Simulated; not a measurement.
```yaml
crystal:
  lattice:
    - [-5.33459, 5.33810, 11.19061]
    - [-6.78936, -6.78878, -0.00204]
    - [5.69676, -5.69619, 0.36013]
  atoms:
    - { symbol: Si, position: [0.11021, 0.50000, 0.95159] }
    - { symbol: Si, position: [0.61021, 0.00000, 0.95159] }
    - { symbol: Si, position: [0.41081, 0.00058, 0.66279] }
    - { symbol: Si, position: [0.91081, 0.50058, 0.66279] }
    - { symbol: Si, position: [0.39055, 0.49998, 0.55913] }
    - { symbol: Si, position: [0.89055, 0.99998, 0.55913] }
    - { symbol: Pb, position: [0.18170, 0.99970, 0.15541] }
    - { symbol: Pb, position: [0.68170, 0.49970, 0.15541] }
    - { symbol: Pb, position: [0.05143, 0.00017, 0.40097] }
    - { symbol: Pb, position: [0.55143, 0.50017, 0.40097] }
    - { symbol: Pb, position: [0.30891, 0.30839, 0.21421] }
    - { symbol: Pb, position: [0.80891, 0.80839, 0.21421] }
    - { symbol: Pb, position: [0.30918, 0.69136, 0.21526] }
    - { symbol: Pb, position: [0.80918, 0.19136, 0.21526] }
    - { symbol: Pb, position: [0.24841, 0.25501, 0.55346] }
    - { symbol: Pb, position: [0.74841, 0.75501, 0.55346] }
    - { symbol: Pb, position: [0.24874, 0.74542, 0.55498] }
    - { symbol: Pb, position: [0.74874, 0.24542, 0.55498] }
    - { symbol: Pb, position: [0.48599, 0.00007, 0.37941] }
    - { symbol: Pb, position: [0.98599, 0.50007, 0.37941] }
    - { symbol: Pb, position: [0.00637, 0.72533, 0.07383] }
    - { symbol: Pb, position: [0.50637, 0.22533, 0.07383] }
    - { symbol: Pb, position: [0.06297, 0.76549, 0.71725] }
    - { symbol: Pb, position: [0.56297, 0.26549, 0.71725] }
    - { symbol: Pb, position: [0.28859, 0.00074, 0.87936] }
    - { symbol: Pb, position: [0.78859, 0.50074, 0.87936] }
    - { symbol: Pb, position: [0.30993, 0.49987, 0.87533] }
    - { symbol: Pb, position: [0.80993, 0.99987, 0.87533] }
    - { symbol: Pb, position: [0.00594, 0.27454, 0.07274] }
    - { symbol: Pb, position: [0.50594, 0.77454, 0.07274] }
    - { symbol: Pb, position: [0.06277, 0.23499, 0.71591] }
    - { symbol: Pb, position: [0.56277, 0.73499, 0.71591] }
```

Space group P1; a generated structure, not necessarily the stable one.

All numbers below come from an electronic-structure code, DFT PBEsol, scalar-relativistic, plane waves, PAW.

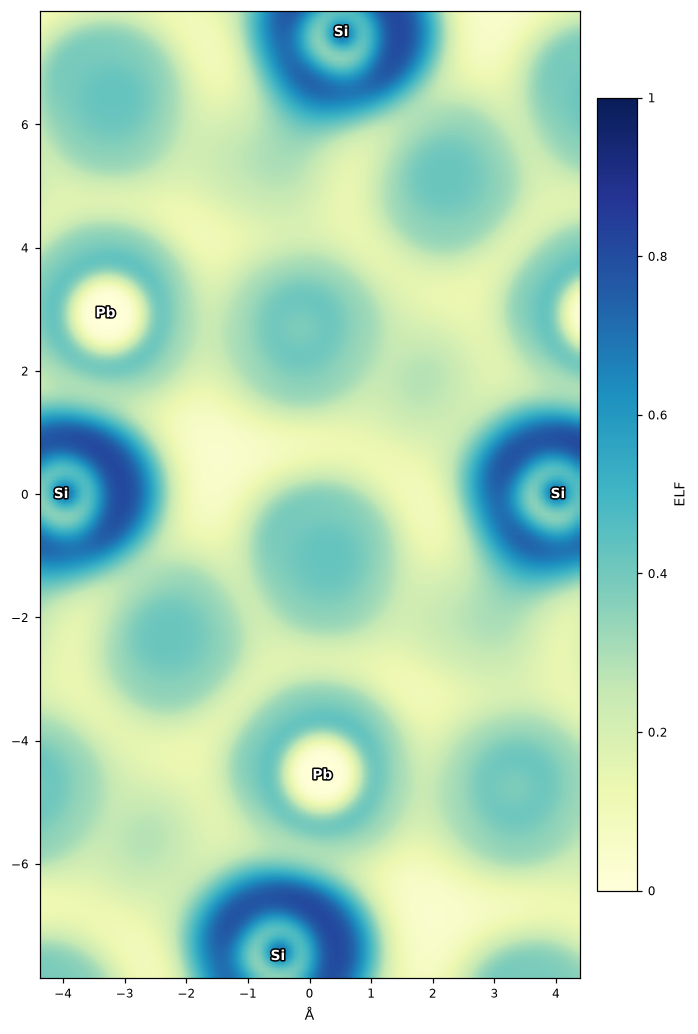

Si3Pb13. Electron localisation function on the (110) plane of the standardised cell.

Core electrons are frozen (PAW), and the valence fields are smoothed inside the atomic spheres.

**Read the bonding off the picture.**

- Atoms in the plane: Si and Pb.
- Atoms just off the plane (Pb, 0.8 Å away) can leave unmarked features too.
- Si–Pb (3.02 Å): the ELF peaks at about 0.80 in the valence shell of Si, 0.9 Å from its nucleus, and drops to about 0.30 between the two atoms.

The PBEsol single point behind this (16 atoms in its input) took 2.5 min of wall time on 4 threads of Intel Xeon Platinum 8259CL (Skylake/Cascade Lake), with a peak memory of 2.6 GiB. Command: `dft run input.yaml --threads 4 --pin off --max-ram 9216MiB --backend cpu --events-out ev --progress --plain --runs-dir out`. The host was shared, so the time is rough. The program was a development build.
